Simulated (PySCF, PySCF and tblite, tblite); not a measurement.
# C5H13NSi: a path driven as ring inversion, and NMR exchange, part 3 of 4

PySCF and tblite. Atoms count from 0. Earlier steps stand in the parts before.

### 17 Barriers, rates and exchange

What the job is given:

```
{"job": {"smiles": "CN1CCC[SiH2]C1", "charge": 0, "mult": 1, "motion": "ring", "what": "6-membered ring", "atoms": [1, 2, 3, 4, 5, 6], "ring": [1, 2, 3, 4, 5, 6], "study": "path", "level": {"kind": "nmr", "xc": "PBE0", "basis": "pcSseg-1"}, "fields": [80, 300, 800], "first": 5, "seed": 609, "kind": "path"}, "charge": 0, "multiplicity": 1}
C      2.406913     0.418071     0.004142
N      1.018613     0.087711     0.245813
C      0.136080     1.186413    -0.104924
C     -1.223109     1.081020     0.584472
C     -2.077475    -0.047922     0.014997
Si    -1.097294    -1.669668     0.118097
C      0.648561    -1.145731    -0.428391
H      2.623026     0.607468    -1.060540
H      3.031657    -0.409477     0.339399
H      2.675117     1.305894     0.576559
H     -0.010520     1.253479    -1.199508
H      0.616346     2.113269     0.221787
H     -1.742364     2.037382     0.473852
H     -1.052527     0.912133     1.649102
H     -2.327261     0.183447    -1.022747
H     -3.020947    -0.103587     0.558243
H     -1.063155    -2.166482     1.496795
H     -1.636207    -2.690459    -0.789368
H      0.710769    -1.032177    -1.526535
H      1.378629    -1.910105    -0.154282
```

What it wrote:

```text
stationary points (kcal/mol above the start)
  n  kind          group   xTB      DFT    lowest mode
  0  minimum      C1       0.00     0.00     108.4
  1  saddle       C1       4.30     7.15     -73.9
  2  intermediate C1       3.83     7.06      72.6
  3  saddle       C1       4.75     8.36     -69.2
  4  intermediate C1       4.20     7.27      89.1
  5  saddle       C1       5.55     8.37     -96.7
  6  minimum      C1       0.10     3.03     125.1

GFN2-xTB energies: T/K, barrier G, reaction G (kcal/mol), k forward, k back (1/s)
 150.00     5.81     0.50   9.99e+03   5.36e+04
 200.00     5.88     0.53   1.33e+06   5.03e+06
 250.00     5.97     0.55   2.45e+07   7.47e+07
 298.15     6.06     0.58   1.57e+08   4.18e+08
 350.00     6.18     0.60   6.52e+08   1.55e+09
 400.00     6.31     0.63    1.8e+09   3.95e+09
 500.00     6.59     0.66   7.38e+09   1.44e+10

PBE0/pcSseg-1 + D3(BJ) energies: T/K, barrier G, reaction G (kcal/mol), k forward, k back (1/s)
 150.00     8.64     3.42      0.413   4.01e+04
 200.00     8.76     3.45        601   3.53e+06
 250.00     8.89     3.48   4.78e+04   5.23e+07
 298.15     9.04     3.50   8.08e+05   2.98e+08
 350.00     9.20     3.53   7.13e+06   1.14e+09
 400.00     9.37     3.55   3.41e+07   2.96e+09
 500.00     9.74     3.59   3.06e+08   1.13e+10
```

Barriers by level (kcal/mol; entropies in cal/(mol K)). Zero-point and thermal terms come from xTB in every row. ΔG‡ leaves symmetry out; the rate counts one path and all 3 saddles; effective ΔG‡, where given, is the barrier that would give that rate by Eyring's equation alone:

```tsv
level	ΔE‡	with zero-point	ΔH‡	ΔS‡	ΔG‡ (298 K)	ΔE of reaction	k at 298 K (1/s)	effective ΔG‡
GFN2-xTB	5.55	5.71	5.34	-2.4	6.06	0.11	1.6e+08	6.27
PBE0/pcSseg-1 + D3(BJ)	8.36	8.45	7.96	-3.6	9.04	3.03	8.1e+05	9.39
```

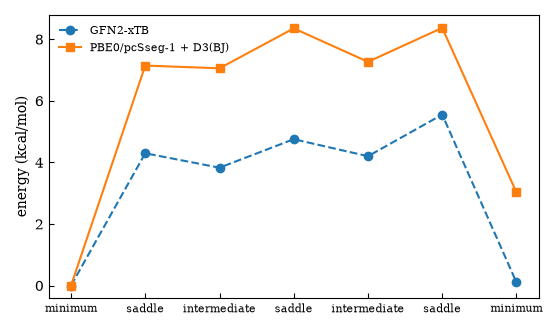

The xTB stationary points, at both levels.

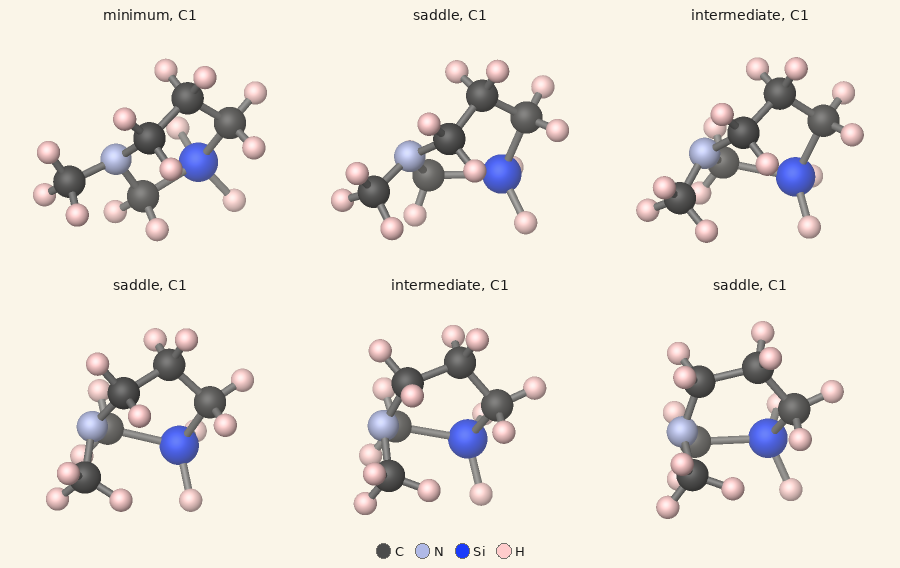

The stationary points in order.

Sites that the driver pairs across this motion, and where their lines would merge (no couplings; faster rotations or exchange between molecules can average them sooner):

```tsv
nucleus	sites: shielding (ppm)	proton frequency (MHz)	spread (Hz)	coalescence (K)	lines at 298 K
²⁹Si	Si5: 403.2; Si5 (end): 423.0	800	3140	not given	–
¹³C	C3: 156.9; C3 (end): 169.2	800	2486	not given	–
¹³C	C0: 132.7; C0 (end): 144.2	800	2305	not given	–
¹⁵N	N1: 215.8; N1 (end): 238.0	800	1804	not given	–
¹H	H10: 30.02; H10 (end): 28.77	800	1002	not given	–
¹³C	C6: 142.6; C6 (end): 146.1	800	711	not given	–
¹H	H18: 30.10; H18 (end): 29.30	800	644	not given	–
¹H	H19: 29.49; H19 (end): 28.76	800	578	not given	–
```

A dash: the driver gave no coalescence for this row (it judged the minor form too scarce).

Rows that set an atom against itself at the end compare its shielding in the two forms.

### 18 Shieldings, start: PBE0/6-31G*

What the job is given:

```
{"job": {"kind": "nmr", "xc": "PBE0", "basis": "6-31G*", "pop": false}, "charge": 0, "multiplicity": 1}
C      2.406913     0.418071     0.004142
N      1.018613     0.087711     0.245813
C      0.136080     1.186413    -0.104924
C     -1.223109     1.081020     0.584472
C     -2.077475    -0.047922     0.014997
Si    -1.097294    -1.669668     0.118097
C      0.648561    -1.145731    -0.428391
H      2.623026     0.607468    -1.060540
H      3.031657    -0.409477     0.339399
H      2.675117     1.305894     0.576559
H     -0.010520     1.253479    -1.199508
H      0.616346     2.113269     0.221787
H     -1.742364     2.037382     0.473852
H     -1.052527     0.912133     1.649102
H     -2.327261     0.183447    -1.022747
H     -3.020947    -0.103587     0.558243
H     -1.063155    -2.166482     1.496795
H     -1.636207    -2.690459    -0.789368
H      0.710769    -1.032177    -1.526535
H      1.378629    -1.910105    -0.154282
```

What it wrote:

```text
coarse grid: 16176 points
cycle   1  E = -542.1584003277  dE =  6.610e-01  |g| = 4.254e-01  |ddm| = 3.835e+00
cycle   2  E = -542.1409589557  dE =  1.744e-02  |g| = 5.026e-01  |ddm| = 1.085e+00
cycle   3  E = -542.2087835497  dE = -6.782e-02  |g| = 5.627e-02  |ddm| = 6.247e-01
cycle   4  E = -542.2093509976  dE = -5.674e-04  |g| = 2.589e-02  |ddm| = 7.084e-02
cycle   5  E = -542.2094869096  dE = -1.359e-04  |g| = 5.983e-03  |ddm| = 2.722e-02
cycle   6  E = -542.2094945626  dE = -7.653e-06  |g| = 1.513e-03  |ddm| = 7.950e-03
final grid: 148800 points
cycle   7  E = -542.1409258739  dE = -2.866e-05  |g| = 8.921e-03  |ddm| = 2.429e-02
cycle   8  E = -542.1409157912  dE =  1.008e-05  |g| = 1.090e-02  |ddm| = 2.065e-02
cycle   9  E = -542.1409475005  dE = -3.171e-05  |g| = 7.412e-04  |ddm| = 1.163e-02
cycle  10  E = -542.1409476186  dE = -1.182e-07  |g| = 2.171e-04  |ddm| = 8.694e-04
cycle  11  E = -542.1409476281  dE = -9.530e-09  |g| = 5.259e-05  |ddm| = 2.238e-04
cycle  12  E = -542.1409476287  dE = -5.316e-10  |g| = 2.282e-05  |ddm| = 8.807e-05
converged SCF energy = -542.1409476287

GIAO shielding tensors (ppm)
atom      isotropic    diamagn.    paramagn.     s11        s22        s33       span
  0 C      145.643     246.703    -101.060    115.144    129.156    192.630     77.486
  1 N      228.123     312.803     -84.680    205.859    224.648    253.862     48.003
  2 C      139.156     244.196    -105.040    121.225    130.144    166.099     44.874
  3 C      169.122     244.275     -75.153    158.859    169.395    179.111     20.252
  4 C      188.050     245.715     -57.664    171.696    195.926    196.528     24.832
  5 Si     448.912     882.341    -433.429    430.033    451.304    465.397     35.364
  6 C      154.663     246.056     -91.392    128.933    140.767    194.289     65.356
  7 H       30.238      29.740       0.497     27.003     27.761     35.949      8.946
  8 H       30.096      30.281      -0.185     25.930     27.766     36.592     10.662
  9 H       29.973      30.287      -0.314     25.685     27.570     36.664     10.979
 10 H       30.328      31.217      -0.889     26.594     30.302     34.088      7.494
 11 H       29.744      31.709      -1.965     24.369     30.470     34.394     10.025
 12 H       30.400      30.136       0.265     24.826     29.172     37.203     12.378
 13 H       30.381      30.524      -0.143     26.917     28.789     35.438      8.521
 14 H       31.724      29.960       1.765     28.098     29.226     37.849      9.751
 15 H       31.485      28.823       2.661     26.709     28.475     39.270     12.561
 16 H       27.953      30.023      -2.070     24.733     25.594     33.532      8.799
 17 H       28.129      29.315      -1.185     25.095     25.404     33.889      8.794
 18 H       30.595      30.385       0.209     26.774     29.405     35.605      8.831
 19 H       30.154      30.778      -0.624     25.755     28.970     35.736      9.981
```

Run time: 20 s. Hardware: 1 thread of Intel Xeon Platinum 8175M at 2.50GHz, shared host; peak memory 0.78 GiB.

Key values: HOMO -5.89 eV, LUMO 1.49 eV; dipole 0.93 D.

### 19 Single-point energy, saddle of leg 3: PBE0/6-31G*

What the job is given:

```
{"job": {"kind": "sp", "xc": "PBE0", "basis": "6-31G*", "pop": false}, "charge": 0, "multiplicity": 1}
C      1.576081     0.446033    -1.141084
N      1.249292     0.250658     0.249779
C      0.316755     1.188432     0.826596
C     -1.198228     1.086656     0.475615
C     -1.598896    -0.061069    -0.454298
Si    -0.778316    -1.702648     0.046986
C      0.967018    -1.131357     0.599720
H      0.804618     0.107212    -1.845761
H      2.493083    -0.105327    -1.358613
H      1.764216     1.504922    -1.315342
H      0.676002     2.188324     0.567928
H      0.422560     1.080262     1.911879
H     -1.517384     2.030573     0.026603
H     -1.754968     0.974367     1.408471
H     -1.333800     0.192253    -1.481989
H     -2.686897    -0.148180    -0.441274
H     -1.492395    -2.328084     1.165246
H     -0.732686    -2.615147    -1.101108
H      1.759820    -1.748859     0.173743
H      1.064125    -1.209023     1.686905
```

What it wrote:

```text
coarse grid: 16176 points
cycle   1  E = -542.1464364094  dE =  6.442e-01  |g| = 4.177e-01  |ddm| = 3.833e+00
cycle   2  E = -542.1313973516  dE =  1.504e-02  |g| = 4.859e-01  |ddm| = 1.045e+00
cycle   3  E = -542.1947523322  dE = -6.335e-02  |g| = 5.787e-02  |ddm| = 5.972e-01
cycle   4  E = -542.1954079242  dE = -6.556e-04  |g| = 2.233e-02  |ddm| = 7.219e-02
cycle   5  E = -542.1955029293  dE = -9.501e-05  |g| = 7.670e-03  |ddm| = 2.650e-02
cycle   6  E = -542.1955154795  dE = -1.255e-05  |g| = 1.204e-03  |ddm| = 9.047e-03
cycle   7  E = -542.1955158588  dE = -3.793e-07  |g| = 2.951e-04  |ddm| = 1.678e-03
final grid: 148800 points
cycle   8  E = -542.1275093142  dE = -3.493e-05  |g| = 9.297e-03  |ddm| = 2.706e-02
cycle   9  E = -542.1274989172  dE =  1.040e-05  |g| = 1.127e-02  |ddm| = 2.157e-02
cycle  10  E = -542.1275326822  dE = -3.377e-05  |g| = 8.788e-04  |ddm| = 1.236e-02
cycle  11  E = -542.1275328484  dE = -1.662e-07  |g| = 2.536e-04  |ddm| = 1.052e-03
cycle  12  E = -542.1275328611  dE = -1.274e-08  |g| = 5.763e-05  |ddm| = 2.670e-04
cycle  13  E = -542.1275328618  dE = -6.753e-10  |g| = 2.148e-05  |ddm| = 8.589e-05
converged SCF energy = -542.1275328618
```

Run time: 10 s. Hardware: 1 thread of Intel Xeon Platinum 8175M at 2.50GHz, shared host; peak memory 0.58 GiB.

Key values: HOMO -5.33 eV, LUMO 1.29 eV; dipole 0.68 D.

### 20 Shieldings, end: PBE0/6-31G*

What the job is given:

```
{"job": {"kind": "nmr", "xc": "PBE0", "basis": "6-31G*", "pop": false}, "charge": 0, "multiplicity": 1}
C      1.762266     0.525120    -0.953945
N      1.248211     0.274377     0.371164
C      0.191054     1.176725     0.777650
C     -1.119262     1.121640    -0.023802
C     -1.866924    -0.196251     0.173145
Si    -0.731581    -1.672434    -0.214167
C      0.916958    -1.125558     0.593613
H      1.074530     0.239163    -1.763531
H      2.685836    -0.041094    -1.080617
H      1.992470     1.585873    -1.050143
H      0.597550     2.192166     0.724297
H     -0.028189     0.959297     1.828215
H     -0.901661     1.269288    -1.083733
H     -1.746467     1.957449     0.298637
H     -2.765000    -0.202535    -0.446622
H     -2.205511    -0.255262     1.210144
H     -1.221880    -2.908430     0.399886
H     -0.598845    -1.856120    -1.665716
H      1.764476    -1.724955     0.256275
H      0.850592    -1.266284     1.677586
```

What it wrote:

```text
coarse grid: 16176 points
cycle   1  E = -542.1544405164  dE =  6.570e-01  |g| = 4.218e-01  |ddm| = 3.831e+00
cycle   2  E = -542.1393650349  dE =  1.508e-02  |g| = 4.892e-01  |ddm| = 1.045e+00
cycle   3  E = -542.2037360557  dE = -6.437e-02  |g| = 5.677e-02  |ddm| = 5.944e-01
cycle   4  E = -542.2043689034  dE = -6.328e-04  |g| = 2.252e-02  |ddm| = 7.117e-02
cycle   5  E = -542.2044671576  dE = -9.825e-05  |g| = 7.365e-03  |ddm| = 2.557e-02
cycle   6  E = -542.2044786988  dE = -1.154e-05  |g| = 1.301e-03  |ddm| = 8.603e-03
cycle   7  E = -542.2044791369  dE = -4.381e-07  |g| = 2.940e-04  |ddm| = 1.733e-03
final grid: 148800 points
cycle   8  E = -542.1362702010  dE = -3.123e-05  |g| = 8.981e-03  |ddm| = 2.640e-02
cycle   9  E = -542.1362605676  dE =  9.633e-06  |g| = 1.086e-02  |ddm| = 2.085e-02
cycle  10  E = -542.1362919160  dE = -3.135e-05  |g| = 8.610e-04  |ddm| = 1.195e-02
cycle  11  E = -542.1362920766  dE = -1.606e-07  |g| = 2.476e-04  |ddm| = 1.035e-03
cycle  12  E = -542.1362920890  dE = -1.236e-08  |g| = 5.048e-05  |ddm| = 2.494e-04
cycle  13  E = -542.1362920895  dE = -5.075e-10  |g| = 2.129e-05  |ddm| = 7.437e-05
converged SCF energy = -542.1362920895

GIAO shielding tensors (ppm)
atom      isotropic    diamagn.    paramagn.     s11        s22        s33       span
  0 C      155.850     247.856     -92.006    132.384    143.405    191.761     59.377
  1 N      247.472     313.433     -65.961    205.957    259.532    276.927     70.969
  2 C      141.684     242.316    -100.633    129.087    131.592    164.372     35.285
  3 C      179.840     245.129     -65.289    175.758    176.964    186.797     11.039
  4 C      187.549     244.943     -57.394    172.437    192.885    197.326     24.889
  5 Si     463.975     881.856    -417.882    435.312    470.865    485.747     50.435
  6 C      158.135     244.809     -86.675    137.553    140.838    196.012     58.459
  7 H       29.425      30.754      -1.330     25.433     28.783     34.058      8.626
  8 H       30.017      30.377      -0.360     26.080     27.590     36.382     10.303
  9 H       30.287      30.463      -0.176     26.453     27.556     36.853     10.400
 10 H       29.454      30.618      -1.164     24.240     29.115     35.009     10.769
 11 H       29.457      30.836      -1.379     25.223     28.970     34.178      8.956
 12 H       30.335      30.960      -0.624     26.990     29.664     34.351      7.361
 13 H       31.099      30.345       0.754     25.632     29.442     38.224     12.592
 14 H       31.340      28.925       2.415     26.466     28.608     38.947     12.480
 15 H       31.518      29.893       1.625     27.674     29.337     37.542      9.868
 16 H       28.579      29.611      -1.033     25.387     25.988     34.360      8.973
 17 H       27.760      30.219      -2.459     24.613     26.001     32.665      8.052
 18 H       30.029      30.015       0.014     25.618     28.702     35.767     10.149
 19 H       29.609      29.916      -0.306     24.948     28.356     35.524     10.576
```

Wall time 21 s (1 thread of Intel Xeon Platinum 8175M at 2.50GHz, shared host); peak memory 0.7 GiB.

This run: HOMO -5.36 eV, LUMO 1.42 eV; dipole 0.63 D.

### 21 Single-point energy, saddle of leg 1: PBE0/6-31G*

What the job is given:

```
{"job": {"kind": "sp", "xc": "PBE0", "basis": "6-31G*", "pop": false}, "charge": 0, "multiplicity": 1}
C      2.372535     0.439393    -0.383887
N      1.111165     0.220938     0.282964
C      0.104652     1.174111    -0.137987
C     -1.156476     1.064142     0.716647
C     -2.097188    -0.019469     0.191561
Si    -1.085013    -1.550830    -0.306500
C      0.702628    -1.182242     0.260940
H      2.324311     0.259505    -1.471431
H      3.123461    -0.222791     0.045724
H      2.691170     1.469414    -0.220983
H     -0.163120     1.059452    -1.206329
H      0.544139     2.168780    -0.012472
H     -1.670008     2.028648     0.732730
H     -0.849414     0.832915     1.737667
H     -2.640159     0.367178    -0.672527
H     -2.848101    -0.253525     0.946074
H     -1.547959    -2.772329     0.360000
H     -1.140961    -1.749406    -1.763516
H      1.385170    -1.757151    -0.374777
H      0.839168    -1.576733     1.276100
```

What it wrote:

```text
coarse grid: 16176 points
cycle   1  E = -542.1477567931  dE =  6.587e-01  |g| = 4.239e-01  |ddm| = 3.834e+00
cycle   2  E = -542.1314532826  dE =  1.630e-02  |g| = 4.962e-01  |ddm| = 1.062e+00
cycle   3  E = -542.1974601128  dE = -6.601e-02  |g| = 5.574e-02  |ddm| = 6.173e-01
cycle   4  E = -542.1980346316  dE = -5.745e-04  |g| = 2.471e-02  |ddm| = 7.010e-02
cycle   5  E = -542.1981597041  dE = -1.251e-04  |g| = 5.797e-03  |ddm| = 2.531e-02
cycle   6  E = -542.1981667993  dE = -7.095e-06  |g| = 1.474e-03  |ddm| = 7.194e-03
final grid: 148800 points
cycle   7  E = -542.1300028693  dE = -3.011e-05  |g| = 8.936e-03  |ddm| = 2.400e-02
cycle   8  E = -542.1299923905  dE =  1.048e-05  |g| = 1.099e-02  |ddm| = 2.108e-02
cycle   9  E = -542.1300245658  dE = -3.218e-05  |g| = 7.551e-04  |ddm| = 1.200e-02
cycle  10  E = -542.1300246883  dE = -1.225e-07  |g| = 2.220e-04  |ddm| = 8.746e-04
cycle  11  E = -542.1300246981  dE = -9.859e-09  |g| = 5.058e-05  |ddm| = 2.157e-04
cycle  12  E = -542.1300246986  dE = -5.007e-10  |g| = 2.270e-05  |ddm| = 7.812e-05
converged SCF energy = -542.1300246986
```

Run time: 9.5 s. Hardware: 1 thread of Intel Xeon Platinum 8175M at 2.50GHz, shared host; peak memory 0.58 GiB.

This run: HOMO -5.59 eV, LUMO 1.40 eV; dipole 0.44 D.

**Single-point energy, minimum 1: PBE0/6-31G***

What the job is given:

```
{"job": {"kind": "sp", "xc": "PBE0", "basis": "6-31G*", "pop": false}, "charge": 0, "multiplicity": 1}
C      2.237172     0.325514    -0.649689
N      1.174483     0.248753     0.323420
C      0.147573     1.236977     0.026009
C     -1.149832     1.016290     0.797777
C     -2.026928    -0.036953     0.116130
Si    -0.944528    -1.512055    -0.416589
C      0.676685    -1.111584     0.511557
H      1.912536     0.041940    -1.665104
H      3.053404    -0.329570    -0.347637
H      2.612509     1.348695    -0.683518
H     -0.091814     1.251587    -1.054590
H      0.573023     2.214316     0.281870
H     -1.690112     1.964473     0.859241
H     -0.906825     0.710724     1.815918
H     -2.513571     0.414064    -0.750307
H     -2.825816    -0.342667     0.792286
H     -1.476341    -2.800695     0.032555
H     -0.754607    -1.541583    -1.873321
H      1.475461    -1.808114     0.255611
H      0.494300    -1.246829     1.584824
```

What it wrote:

```text
coarse grid: 16176 points
cycle   1  E = -542.1479720778  dE =  6.615e-01  |g| = 4.221e-01  |ddm| = 3.828e+00
cycle   2  E = -542.1310315596  dE =  1.694e-02  |g| = 4.964e-01  |ddm| = 1.056e+00
cycle   3  E = -542.1973271066  dE = -6.630e-02  |g| = 5.762e-02  |ddm| = 6.153e-01
cycle   4  E = -542.1979539139  dE = -6.268e-04  |g| = 2.473e-02  |ddm| = 7.224e-02
cycle   5  E = -542.1980786288  dE = -1.247e-04  |g| = 6.285e-03  |ddm| = 2.557e-02
cycle   6  E = -542.1980869753  dE = -8.346e-06  |g| = 1.526e-03  |ddm| = 7.802e-03
final grid: 148800 points
cycle   7  E = -542.1300890941  dE = -3.858e-05  |g| = 9.379e-03  |ddm| = 3.124e-02
cycle   8  E = -542.1300771670  dE =  1.193e-05  |g| = 1.160e-02  |ddm| = 2.201e-02
cycle   9  E = -542.1301130654  dE = -3.590e-05  |g| = 7.959e-04  |ddm| = 1.255e-02
cycle  10  E = -542.1301132023  dE = -1.369e-07  |g| = 2.497e-04  |ddm| = 9.648e-04
cycle  11  E = -542.1301132148  dE = -1.250e-08  |g| = 5.915e-05  |ddm| = 2.425e-04
cycle  12  E = -542.1301132155  dE = -6.953e-10  |g| = 2.532e-05  |ddm| = 9.297e-05
converged SCF energy = -542.1301132155
```

It took 9.6 s on 1 thread of Intel Xeon Platinum 8175M at 2.50GHz, shared host; peak memory 0.58 GiB.

This run: HOMO -5.47 eV, LUMO 1.34 eV; dipole 0.42 D.

(Continued in part 4 of 4.)
